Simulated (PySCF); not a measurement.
**Geometry relaxation of C$_{2}$H$_{7}$FNSi (charge −1)**

System: C$_{2}$H$_{7}$FNSi, charge −1, SMILES CN(C)[SiH-]F.
Method: B3LYP-D3(BJ)/def2-SVP geometry optimisation from the GFN2-xTB point and Hessian, gas phase (PySCF 2.14.0).

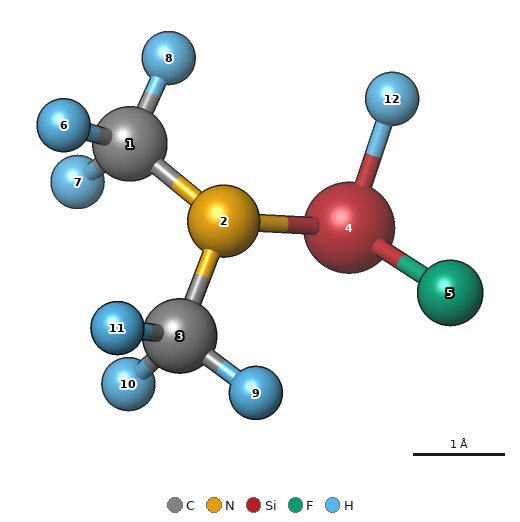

The starting structure (ball-and-stick view, seen at a tilt; atoms are numbered from 1 in the order of the input). Bond lengths as drawn: C–H 1.09 to 1.12 Å, C–N 1.41 to 1.42 Å, F–Si 1.71 Å, H–Si 1.52 Å and N–Si 1.81 Å.

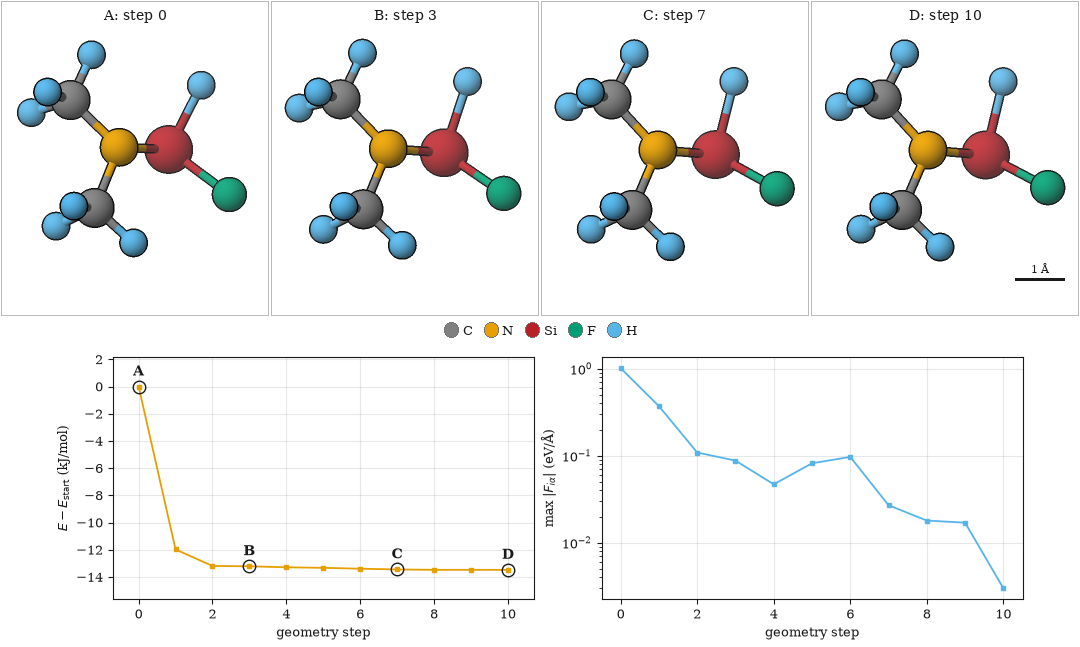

Frames of the relaxation (ball-and-stick view, seen at a tilt) above the curves, on which the letters mark them (steps are counted from 0).

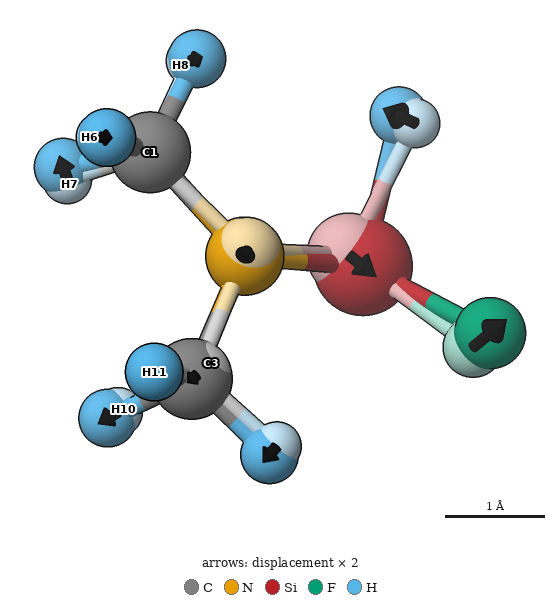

Start (faint) and end (solid) with the displacements as black arrows, magnified 2 times (ball-and-stick view, seen at a tilt). The two geometries are laid on each other by the best rigid fit. The atom that moves furthest after the best rigid fit is F5 (0.28 Å). Largest moves by element: F 0.28 Å, H 0.24 Å, Si 0.19 Å, N 0.11 Å, C 0.07 Å. Among the contacts that change: N2–Si4 1.807 → 1.871 Å, Si4–H12 1.518 → 1.576 Å, N2–C3 1.416 → 1.432 Å, C1–N2 1.413 → 1.428 Å. Among the angles that change: C1–N2–Si4 112.6° → 118.8°, F5–Si4–H12 95.2° → 99.7°, N2–Si4–H12 95.8° → 91.9°. After 10 geometry steps the energy has fallen by 13.5 kJ/mol. Largest force component: 1 eV/Å at the start, 0.003 eV/Å at the end. (Atoms are counted from 1 in the order of the input.)

The input that produced these results follows, with the program's output.

The input
```
{"job": {"xc": "B3LYP", "basis": "def2-SVP", "kind": "refine"}, "charge": -1, "multiplicity": 1}
C     -0.389355     1.272271    -0.239833
N      0.105601     0.040506     0.242876
C     -0.883219    -0.972590     0.237926
Si     1.660457    -0.437338    -0.543001
F      2.080376    -1.648845     0.591492
H     -1.210555     1.656298     0.392573
H     -0.789867     1.207444    -1.279843
H      0.415879     2.007301    -0.246596
H     -0.437361    -1.906839     0.574837
H     -1.326489    -1.149017    -0.770756
H     -1.723149    -0.721145     0.912523
H      2.498880     0.651269     0.101777
```

The first line tells a small driver script what to run in PySCF; the rest is the geometry in Å.

Run as:
```bash
OMP_NUM_THREADS=1 python <driver script> task.json out
```

Log
```
step      E/eV     max force
  0    -14267.55912   1.5143
  1    -14267.68323   0.4239
  2    -14267.69580   0.1196
  3    -14267.69605   0.1075
  4    -14267.69682   0.0484
  5    -14267.69722   0.0837
  6    -14267.69790   0.1025
  7    -14267.69845   0.0387
  8    -14267.69877   0.0220
  9    -14267.69874   0.0182
 10    -14267.69879   0.0042
```

Trajectory as extended XYZ (Å, eV, eV/Å), 9 of the 11 frames kept, from step=0 to step=10
```
12
Properties=species:S:1:pos:R:3:forces:R:3 step=0 energy=-14267.55912
C    -0.3894    1.2723   -0.2398   -0.3150   0.0770  -0.0390
N     0.1056    0.0405    0.2429   -0.0950   0.2170   0.5830
C    -0.8832   -0.9726    0.2379   -0.3150   0.0040   0.0200
Si    1.6605   -0.4373   -0.5430    0.9440  -1.0160  -0.6080
F     2.0804   -1.6488    0.5915   -0.0790  -0.2460  -0.0330
H    -1.2106    1.6563    0.3926   -0.2220   0.2090   0.0950
H    -0.7899    1.2074   -1.2798   -0.1420   0.1410  -0.2390
H     0.4159    2.0073   -0.2466    0.2720   0.4590  -0.0130
H    -0.4374   -1.9068    0.5748    0.0990  -0.4420   0.1400
H    -1.3265   -1.1490   -0.7708   -0.1810  -0.1520  -0.2340
H    -1.7231   -0.7211    0.9125   -0.2300  -0.0230   0.1480
H     2.4989    0.6513    0.1018    0.2640   0.7720   0.1780
12
Properties=species:S:1:pos:R:3:forces:R:3 step=1 energy=-14267.68323
C    -0.3853    1.2815   -0.2359   -0.0230  -0.0020  -0.0120
N     0.1092    0.0228    0.2131   -0.0150   0.1000   0.1180
C    -0.9005   -0.9865    0.2248   -0.0630   0.0040  -0.0230
Si    1.7146   -0.5068   -0.5433    0.3720  -0.1950  -0.0570
F     2.1023   -1.6551    0.6649   -0.0100  -0.0430  -0.0310
H    -1.2016    1.6625    0.4158   -0.0960   0.0650   0.0190
H    -0.8009    1.2679   -1.2789   -0.0570   0.0610  -0.0450
H     0.4268    2.0248   -0.2247    0.0630   0.1260   0.0020
H    -0.4620   -1.9326    0.5697    0.0140  -0.1360   0.0540
H    -1.3637   -1.1814   -0.7788   -0.0810  -0.0490  -0.0590
H    -1.7360   -0.7257    0.9097   -0.0840  -0.0110   0.0570
H     2.4983    0.7280    0.0377   -0.0200   0.0790  -0.0200
12
Properties=species:S:1:pos:R:3:forces:R:3 step=2 energy=-14267.69580
C    -0.3803    1.2856   -0.2374    0.0020   0.0150  -0.0230
N     0.1120    0.0097    0.1791   -0.0230   0.0150  -0.0440
C    -0.9112   -0.9933    0.2133   -0.0200   0.0000  -0.0140
Si    1.7522   -0.5469   -0.5378    0.0490   0.0040   0.1090
F     2.1331   -1.6417    0.7246   -0.0280   0.0680  -0.0680
H    -1.2050    1.6517    0.4207    0.0100  -0.0150  -0.0210
H    -0.7993    1.3173   -1.2846    0.0260  -0.0080   0.0810
H     0.4304    2.0369   -0.1980   -0.0220  -0.0360  -0.0040
H    -0.4762   -1.9489    0.5516   -0.0110   0.0110   0.0020
H    -1.4120   -1.1927   -0.7765    0.0170   0.0190   0.0410
H    -1.7304   -0.7282    0.9237    0.0280  -0.0110  -0.0270
H     2.4880    0.7500   -0.0048   -0.0280  -0.0600  -0.0320
12
Properties=species:S:1:pos:R:3:forces:R:3 step=4 energy=-14267.69682
C    -0.3792    1.2842   -0.2342    0.0030  -0.0180   0.0120
N     0.1124    0.0072    0.1763    0.0140   0.0110  -0.0270
C    -0.9121   -0.9937    0.2086    0.0160  -0.0010   0.0040
Si    1.7551   -0.5517   -0.5340   -0.0040   0.0110   0.0470
F     2.1324   -1.6273    0.7408    0.0090   0.0100  -0.0130
H    -1.1995    1.6509    0.4280   -0.0020  -0.0010   0.0040
H    -0.8053    1.3153   -1.2748   -0.0060   0.0070  -0.0150
H     0.4329    2.0318   -0.2010    0.0080   0.0040   0.0030
H    -0.4805   -1.9513    0.5448   -0.0040   0.0030  -0.0020
H    -1.4133   -1.1869   -0.7799   -0.0080  -0.0030  -0.0110
H    -1.7296   -0.7293    0.9187   -0.0060   0.0030   0.0080
H     2.4880    0.7499   -0.0192   -0.0190  -0.0260  -0.0110
12
Properties=species:S:1:pos:R:3:forces:R:3 step=5 energy=-14267.69722
C    -0.3768    1.2828   -0.2328    0.0000   0.0000  -0.0070
N     0.1120    0.0024    0.1688    0.0160   0.0040  -0.0250
C    -0.9154   -0.9950    0.2038   -0.0060  -0.0010  -0.0040
Si    1.7568   -0.5610   -0.5302    0.0170   0.0010   0.0820
F     2.1438   -1.6132    0.7635   -0.0100   0.0380  -0.0450
H    -1.1946    1.6477    0.4337   -0.0020  -0.0010   0.0020
H    -0.8060    1.3226   -1.2729    0.0040   0.0000   0.0110
H     0.4377    2.0280   -0.1969    0.0000  -0.0040   0.0010
H    -0.4851   -1.9554    0.5337   -0.0050   0.0000   0.0010
H    -1.4247   -1.1830   -0.7822    0.0030   0.0000   0.0050
H    -1.7276   -0.7305    0.9208    0.0030  -0.0030  -0.0010
H     2.4811    0.7540   -0.0353   -0.0200  -0.0350  -0.0190
12
Properties=species:S:1:pos:R:3:forces:R:3 step=6 energy=-14267.69790
C    -0.3722    1.2803   -0.2291   -0.0030   0.0160  -0.0180
N     0.1115   -0.0063    0.1563    0.0150   0.0030  -0.0160
C    -0.9210   -0.9976    0.1950   -0.0160  -0.0070  -0.0030
Si    1.7600   -0.5766   -0.5230    0.0320  -0.0080   0.0970
F     2.1606   -1.5853    0.8022   -0.0200   0.0560  -0.0700
H    -1.1854    1.6422    0.4454   -0.0010  -0.0020  -0.0010
H    -0.8073    1.3341   -1.2668    0.0100  -0.0050   0.0250
H     0.4467    2.0205   -0.1894   -0.0080  -0.0110   0.0000
H    -0.4953   -1.9625    0.5176   -0.0040   0.0000   0.0000
H    -1.4405   -1.1780   -0.7873    0.0070   0.0010   0.0090
H    -1.7257   -0.7317    0.9203    0.0050  -0.0050  -0.0040
H     2.4698    0.7602   -0.0673   -0.0170  -0.0390  -0.0190
12
Properties=species:S:1:pos:R:3:forces:R:3 step=8 energy=-14267.69877
C    -0.3669    1.2775   -0.2228    0.0000   0.0050   0.0020
N     0.1110   -0.0156    0.1469    0.0090   0.0000   0.0070
C    -0.9279   -1.0002    0.1858    0.0010  -0.0050   0.0040
Si    1.7622   -0.5929   -0.5137    0.0140   0.0060   0.0140
F     2.1805   -1.5501    0.8389    0.0000   0.0140  -0.0170
H    -1.1763    1.6366    0.4581   -0.0030   0.0010   0.0020
H    -0.8058    1.3434   -1.2570   -0.0040   0.0010  -0.0040
H     0.4563    2.0118   -0.1790   -0.0040  -0.0020   0.0000
H    -0.5103   -1.9699    0.5051    0.0020   0.0010  -0.0020
H    -1.4510   -1.1742   -0.7947   -0.0040  -0.0030  -0.0090
H    -1.7285   -0.7313    0.9138   -0.0050   0.0010   0.0070
H     2.4579    0.7641   -0.1074   -0.0070  -0.0180  -0.0050
12
Properties=species:S:1:pos:R:3:forces:R:3 step=9 energy=-14267.69874
C    -0.3678    1.2779   -0.2229    0.0010  -0.0020   0.0050
N     0.1112   -0.0140    0.1502    0.0040  -0.0010   0.0070
C    -0.9272   -0.9996    0.1873    0.0050  -0.0010   0.0020
Si    1.7617   -0.5907   -0.5147   -0.0050   0.0040  -0.0170
F     2.1796   -1.5529    0.8324    0.0070  -0.0070   0.0100
H    -1.1788    1.6372    0.4558   -0.0020   0.0010   0.0030
H    -0.8047    1.3411   -1.2578   -0.0060   0.0020  -0.0100
H     0.4542    2.0133   -0.1793    0.0010   0.0020   0.0010
H    -0.5095   -1.9688    0.5077    0.0020   0.0000  -0.0010
H    -1.4479   -1.1743   -0.7944   -0.0030  -0.0020  -0.0060
H    -1.7297   -0.7309    0.9135   -0.0030   0.0000   0.0050
H     2.4601    0.7611   -0.1038   -0.0010   0.0050   0.0000
12
Properties=species:S:1:pos:R:3:forces:R:3 step=10 energy=-14267.69879
C    -0.3674    1.2776   -0.2224   -0.0010   0.0000   0.0010
N     0.1111   -0.0147    0.1503    0.0010  -0.0010   0.0020
C    -0.9279   -0.9997    0.1869    0.0010  -0.0010   0.0010
Si    1.7615   -0.5919   -0.5145   -0.0010   0.0000  -0.0010
F     2.1822   -1.5506    0.8350    0.0030   0.0000  -0.0030
H    -1.1786    1.6369    0.4561   -0.0010   0.0000   0.0020
H    -0.8040    1.3416   -1.2577   -0.0030   0.0000  -0.0020
H     0.4549    2.0127   -0.1780   -0.0010   0.0010   0.0010
H    -0.5107   -1.9694    0.5066    0.0010   0.0000  -0.0010
H    -1.4489   -1.1736   -0.7951    0.0000  -0.0010   0.0000
H    -1.7303   -0.7310    0.9135    0.0010  -0.0010   0.0010
H     2.4591    0.7614   -0.1066   -0.0010   0.0030  -0.0020
```

Key numbers

```json
{"quantity": "outcome", "value": "converged"}
{"quantity": "total energy", "value": "−524.328264 hartree"}
{"quantity": "hardware", "value": "1 CPU thread, shared host"}
{"quantity": "wall time", "value": "65 s"}
{"quantity": "peak memory", "value": "0.55 GiB"}
```

Hardware used: one thread of Arm Neoverse V1. The machine was shared with other jobs.
